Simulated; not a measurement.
**Single-point calculation of BSiH₃ClO (charge −1)**

BSiH₃ClO, charge −1, computed with r2SCAN/def2-SVP, RKS.

The geometry was optimised with B3LYP/def2-SVP.

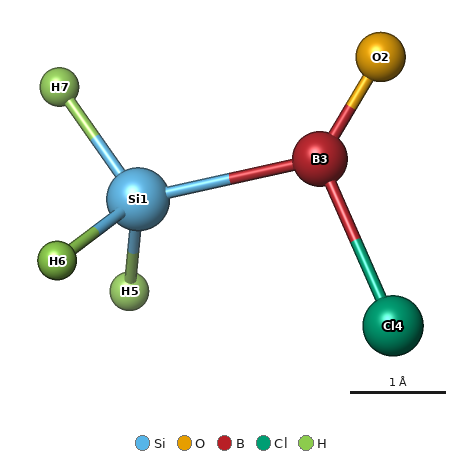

Figure 1. The structure as given in the input (ball-and-stick view, seen at a tilt; atoms are numbered from 1 in the order of the input). Bond lengths as drawn: B–Cl 1.99 Å, B–O 1.25 Å, B–Si 2.05 Å and H–Si 1.51 Å.

Input:
```yaml
crystal:
  periodic: [false, false, false]
  atoms:
    - {symbol: Si, position_ang: [-0.333451, 0.580429, 0.431590]}
    - {symbol: O, position_ang: [-0.128110, -1.101641, -2.082572]}
    - {symbol: B, position_ang: [0.277872, -0.818116, -0.933550]}
    - {symbol: Cl, position_ang: [1.786406, -1.760304, -0.050285]}
    - {symbol: H, position_ang: [-0.780499, 0.004963, 1.754288]}
    - {symbol: H, position_ang: [0.734624, 1.572824, 0.825310]}
    - {symbol: H, position_ang: [-1.495742, 1.453745, 0.009620]}
basis:
  gaussian: {orbitals: def2-SVP}
hamiltonian: {xc: {name: r2SCAN}}
total_charge: -1
```

Hardware: 1 thread of Arm Neoverse V2, 24 GiB of memory available, shared host.

Launched with:
```bash
dft run in.yaml --threads 1 --pin off --max-ram 3480MiB --events-out events.jsonl --progress --plain --runs-dir runs
```

Log:
```
Functional definition: r2SCAN
  name "r2SCAN"
  parameter k0 = 0.174
  parameter k1 = 0.065
  parameter a1 = 4.9479
  exchange = r2scan_x(k0 = k0, k1 = k1, a1 = a1)
  correlation = r2scan_c
862 factors; their error is unknown
mean field evaluation 1: about -23162.3827 eV, gradient 3.3e1 eV
mean field evaluation 2: about -23142.8044 eV, gradient 1.0e2 eV
mean field evaluation 4: about -23164.6204 eV, gradient 3.9e0 eV
mean field evaluation 8: about -23164.6615 eV, gradient 4.8e-2 eV
mean field evaluation 16: about -23164.6066 eV, gradient 6.0e-5 eV
mean field -23164.60662267 eV, -851.2835918489 hartree, gradient 6.0e-5 eV, S^2 0.000000; 0 other end points of the search recorded, 0 dependent functions left out
reference -23164.60663139 eV, -851.2835921694 hartree; 24, 24 occupied and 55, 55 virtual orbitals, 862 factors
Total energy: -23164.60663139 eV, -851.2835921694 hartree
```

Summary:

| quantity | value |
| --- | --- |
| outcome | converged |
| total energy | −851.283592 hartree |
| basis functions | 79 |
| SCF solution under orbital rotations | stable |
| wall time | 3.6 s |
| peak memory | 0.12 GiB |
